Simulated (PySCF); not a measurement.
Geometry relaxation, with input and output: C$_{3}$H$_{3}$F$_{5}$O

- system: C$_{3}$H$_{3}$F$_{5}$O (2,2,3,3,3-pentafluoro-1-propanol)
- method: PBE0-D3(BJ)/def2-SVP geometry optimisation, gas phase (PySCF 2.14.0)

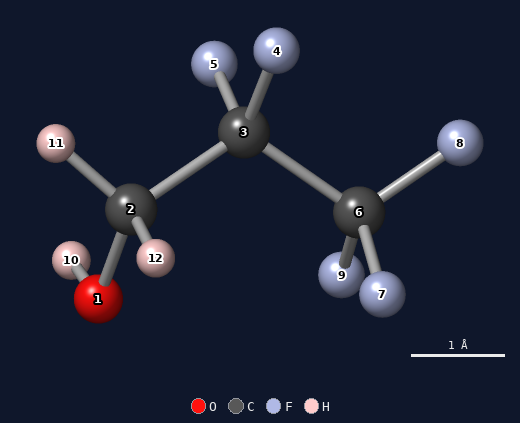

Figure 1. The input geometry (ball-and-stick view, seen at a tilt; atoms are numbered from 1 in the order of the input). Bond lengths as drawn: C–C 1.54 to 1.55 Å, C–F 1.33 to 1.36 Å, C–H 1.09 to 1.10 Å, C–O 1.39 Å and H–O 0.97 Å.

Input:
```
{"job": {"xc": "PBE0", "basis": "def2-SVP", "d3": "d3bj", "grid": 1, "kind": "geom"}, "charge": 0, "multiplicity": 1}
O     -1.730418    -0.601070     0.358739
C     -1.014441     0.588396     0.371187
C      0.312732     0.477114    -0.399537
F      1.007083     1.633241    -0.309825
F      0.069265     0.278765    -1.721221
C      1.219664    -0.681005     0.094033
F      1.342445    -0.649654     1.421400
F      2.441965    -0.601382    -0.424964
F      0.712996    -1.864439    -0.243695
H     -1.999988    -0.825900    -0.541497
H     -1.571370     1.425672    -0.072291
H     -0.787535     0.818889     1.415616
```

The first line tells a small driver script what to run in PySCF; the rest is the geometry in Å.

Hardware: 1 CPU thread, shared host.

Run as:
```bash
OMP_NUM_THREADS=1 python <driver script> task.json out
```

What the program printed:
```
step   0  E = -689.36561891  max force = 0.009731
step   1  E = -689.36581191  max force = 0.007678
step   2  E = -689.36655713  max force = 0.003490
step   3  E = -689.36684692  max force = 0.001504
step   4  E = -689.36705453  max force = 0.001752
step   5  E = -689.36720772  max force = 0.001942
step   6  E = -689.36725125  max force = 0.000777
step   7  E = -689.36726084  max force = 0.000407
optimisation converged
```

Trajectory as extended XYZ (Å, eV, eV/Å), 8 frames, from step=0 to step=7:
```
12
Properties=species:S:1:pos:R:3:forces:R:3 step=0 energy=-18758.59397
O    -1.7304   -0.6011    0.3587   -0.0944  -0.1578   0.0048
C    -1.0144    0.5884    0.3712    0.3445  -0.3868  -0.5004
C     0.3127    0.4771   -0.3995   -0.0994   0.1817  -0.0306
F     1.0071    1.6332   -0.3098   -0.1677  -0.3099   0.2619
F     0.0693    0.2788   -1.7212   -0.0567  -0.2087   0.3417
C     1.2197   -0.6810    0.0940    0.2737  -0.4000   0.0195
F     1.3424   -0.6496    1.4214   -0.1588   0.2130  -0.1273
F     2.4420   -0.6014   -0.4250   -0.2384   0.2000  -0.0537
F     0.7130   -1.8644   -0.2437   -0.0353   0.2715  -0.0604
H    -2.0000   -0.8259   -0.5415    0.1460   0.1626   0.0720
H    -1.5714    1.4257   -0.0723    0.0070   0.2933  -0.0728
H    -0.7875    0.8189    1.4156    0.0794   0.1410   0.1453
12
Properties=species:S:1:pos:R:3:forces:R:3 step=1 energy=-18758.59922
O    -1.8150   -0.0918   -0.3417   -0.0160   0.0753  -0.0804
C    -0.8635    0.8784   -0.0525   -0.0033  -0.0610   0.3043
C     0.5621    0.3674   -0.1760    0.1686  -0.2659   0.1575
F     1.4124    1.2407    0.3978   -0.0958   0.1350  -0.1400
F     0.9184    0.2102   -1.4695   -0.0762   0.2009  -0.1723
C     0.8146   -1.0058    0.4859   -0.3948   0.2738  -0.1395
F     0.3049   -1.0178    1.7134    0.1200  -0.0985   0.0211
F     2.1136   -1.2390    0.5503    0.1193  -0.1024   0.1086
F     0.2434   -1.9650   -0.2325    0.0743  -0.1340   0.1078
H    -1.7355   -0.3417   -1.2681    0.0202  -0.0225  -0.0581
H    -0.9570    1.7957   -0.6661    0.1138  -0.0341  -0.0103
H    -0.9960    1.1629    1.0042   -0.0302   0.0335  -0.0987
12
Properties=species:S:1:pos:R:3:forces:R:3 step=2 energy=-18758.61949
O    -1.8292   -0.0790   -0.3767    0.0175   0.0083  -0.0268
C    -0.8708    0.8691   -0.0420   -0.0697  -0.0549   0.0576
C     0.5506    0.3579   -0.1762    0.0118  -0.0298   0.0592
F     1.3890    1.2590    0.3700    0.0107  -0.0476  -0.0108
F     0.8747    0.2292   -1.4836   -0.0403  -0.0937  -0.0028
C     0.8234   -1.0102    0.4958   -0.0092  -0.0676   0.0111
F     0.3480   -1.0229    1.7365   -0.0855   0.1133  -0.0162
F     2.1263   -1.2366    0.5547    0.1795   0.0465  -0.0459
F     0.2626   -2.0032   -0.1842   -0.0389   0.1230  -0.0279
H    -1.7241   -0.3132   -1.3059    0.0153   0.0039   0.0024
H    -0.9291    1.7897   -0.6533    0.0548   0.0354   0.0136
H    -1.0191    1.1542    1.0099   -0.0459  -0.0367  -0.0135
12
Properties=species:S:1:pos:R:3:forces:R:3 step=3 energy=-18758.62738
O    -1.8299   -0.0784   -0.3984    0.0126   0.0084  -0.0206
C    -0.8746    0.8601   -0.0323   -0.0295   0.0105  -0.0601
C     0.5466    0.3507   -0.1743   -0.0037   0.0439   0.0323
F     1.3899    1.2553    0.3569    0.0078  -0.0143  -0.0176
F     0.8513    0.2153   -1.4864   -0.0277  -0.0773  -0.0026
C     0.8280   -1.0068    0.5008    0.0375   0.0002  -0.0240
F     0.3600   -0.9991    1.7444   -0.0059  -0.0003   0.0027
F     2.1354   -1.2291    0.5452   -0.0094  -0.0180  -0.0026
F     0.2540   -1.9986   -0.1680    0.0356   0.0467   0.0334
H    -1.7065   -0.2968   -1.3295    0.0063  -0.0001   0.0139
H    -0.9149    1.7889   -0.6331   -0.0005   0.0502   0.0289
H    -1.0371    1.1326    1.0197   -0.0231  -0.0498   0.0163
12
Properties=species:S:1:pos:R:3:forces:R:3 step=4 energy=-18758.63303
O    -1.8323   -0.0708   -0.4342    0.0066   0.0026  -0.0165
C    -0.8818    0.8534   -0.0255    0.0345   0.0485  -0.0856
C     0.5401    0.3434   -0.1738   -0.0143   0.0559   0.0024
F     1.3916    1.2530    0.3333   -0.0111   0.0159  -0.0384
F     0.8199    0.1873   -1.4897   -0.0023  -0.0238  -0.0112
C     0.8369   -1.0021    0.5107    0.0631  -0.0261   0.0069
F     0.3858   -0.9770    1.7604    0.0186  -0.0291   0.0380
F     2.1464   -1.2254    0.5369   -0.0901   0.0125   0.0113
F     0.2528   -1.9998   -0.1361    0.0105  -0.0254   0.0125
H    -1.6882   -0.2640   -1.3678    0.0013  -0.0107   0.0052
H    -0.9073    1.8008   -0.5997   -0.0211   0.0215   0.0426
H    -1.0614    1.0953    1.0307    0.0041  -0.0418   0.0327
12
Properties=species:S:1:pos:R:3:forces:R:3 step=5 energy=-18758.63720
O    -1.8304   -0.0593   -0.4853   -0.0315  -0.0025  -0.0042
C    -0.8888    0.8450   -0.0190    0.0521   0.0555  -0.0510
C     0.5314    0.3346   -0.1773   -0.0324   0.0358  -0.0390
F     1.3912    1.2541    0.2938   -0.0039   0.0127  -0.0287
F     0.7806    0.1506   -1.4969    0.0317   0.0107   0.0011
C     0.8446   -0.9972    0.5260    0.0746   0.0112   0.0205
F     0.4195   -0.9477    1.7852    0.0214  -0.0385   0.0244
F     2.1551   -1.2177    0.5289   -0.0999   0.0060   0.0120
F     0.2482   -2.0062   -0.0883    0.0002  -0.0470   0.0082
H    -1.6619   -0.2169   -1.4216    0.0053  -0.0114   0.0020
H    -0.9031    1.8207   -0.5456   -0.0305  -0.0086   0.0330
H    -1.0841    1.0341    1.0454    0.0128  -0.0240   0.0218
12
Properties=species:S:1:pos:R:3:forces:R:3 step=6 energy=-18758.63838
O    -1.8310   -0.0541   -0.5019   -0.0194   0.0014  -0.0039
C    -0.8902    0.8429   -0.0191    0.0319   0.0200  -0.0056
C     0.5296    0.3331   -0.1819   -0.0157  -0.0063  -0.0370
F     1.3921    1.2554    0.2776   -0.0059   0.0174  -0.0030
F     0.7760    0.1389   -1.5009    0.0056   0.0132   0.0119
C     0.8461   -0.9949    0.5315    0.0369   0.0101   0.0184
F     0.4285   -0.9384    1.7935    0.0120  -0.0096   0.0083
F     2.1551   -1.2157    0.5292   -0.0399   0.0074   0.0035
F     0.2464   -2.0094   -0.0707   -0.0103  -0.0285  -0.0081
H    -1.6563   -0.2011   -1.4388    0.0053  -0.0105  -0.0012
H    -0.9082    1.8298   -0.5232   -0.0130  -0.0077   0.0101
H    -1.0859    1.0076    1.0498    0.0127  -0.0069   0.0065
12
Properties=species:S:1:pos:R:3:forces:R:3 step=7 energy=-18758.63864
O    -1.8308   -0.0530   -0.5049   -0.0117   0.0042   0.0011
C    -0.8894    0.8427   -0.0197    0.0034  -0.0035   0.0064
C     0.5296    0.3334   -0.1843   -0.0075  -0.0091  -0.0209
F     1.3913    1.2572    0.2743    0.0016   0.0060   0.0047
F     0.7774    0.1385   -1.5025   -0.0019   0.0032   0.0102
C     0.8451   -0.9942    0.5323    0.0099   0.0114   0.0064
F     0.4289   -0.9358    1.7949    0.0031  -0.0007  -0.0021
F     2.1529   -1.2162    0.5300   -0.0001   0.0009  -0.0041
F     0.2437   -2.0099   -0.0674   -0.0018  -0.0061  -0.0029
H    -1.6539   -0.2012   -1.4412    0.0056  -0.0051   0.0013
H    -0.9110    1.8323   -0.5174   -0.0018  -0.0008   0.0001
H    -1.0817    1.0004    1.0510    0.0012  -0.0005  -0.0002
```

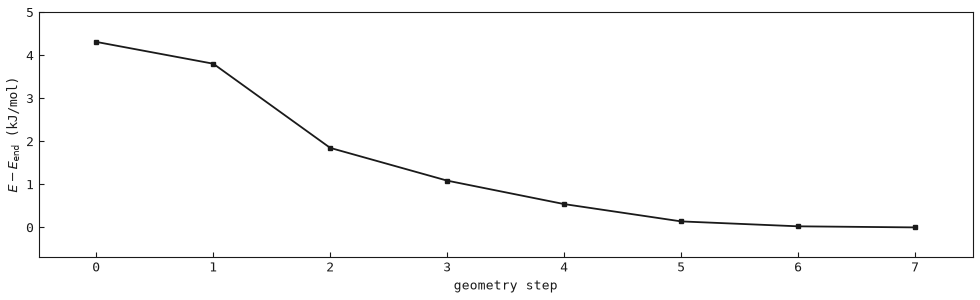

Figure 2. Progress of the relaxation, step by step (steps are counted from 0).

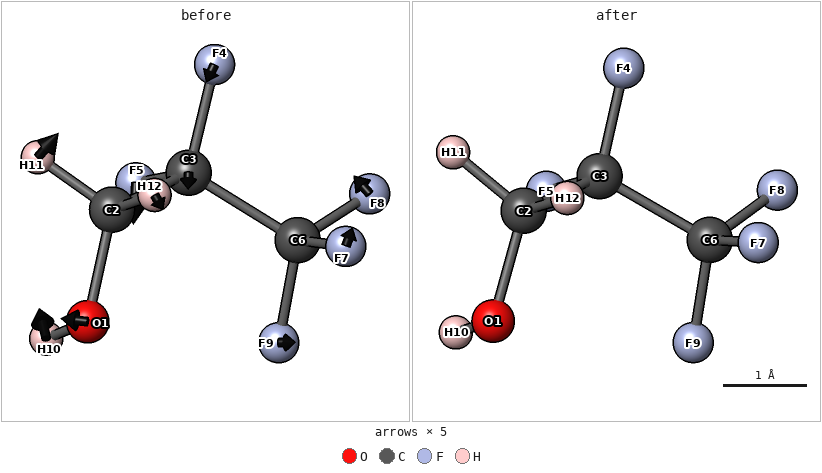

Figure 3. Before (left) and after (right) the relaxation, at one scale (ball-and-stick view, seen at a tilt). The black arrows give the displacements, magnified 5 times. F5 moves most after the best rigid fit: 0.11 Å. By element the largest moves are F 0.11 Å, H 0.10 Å, O 0.07 Å, C 0.04 Å. Among the contacts that change: C2–C3 1.539 → 1.517 Å, C3–C6 1.552 → 1.541 Å, C2–H11 1.099 → 1.108 Å, C3–F4 1.352 → 1.344 Å. Among the angles that change: C2–O1–H10 110.6° → 108.3°. After 7 geometry steps the energy has fallen by 4.31 kJ/mol. Largest force component: 0.5 eV/Å at the start, 0.021 eV/Å at the end. (Atoms are counted from 1 in the order of the input.)

Summary:

```tsv
quantity	value
outcome	converged
total energy	−689.367261 hartree
dipole moment	1.67 D
point group	C1
wall time	58 s
peak memory	0.57 GiB
```

Hardware: one thread of AMD EPYC 7B13. The machine was shared with other jobs.
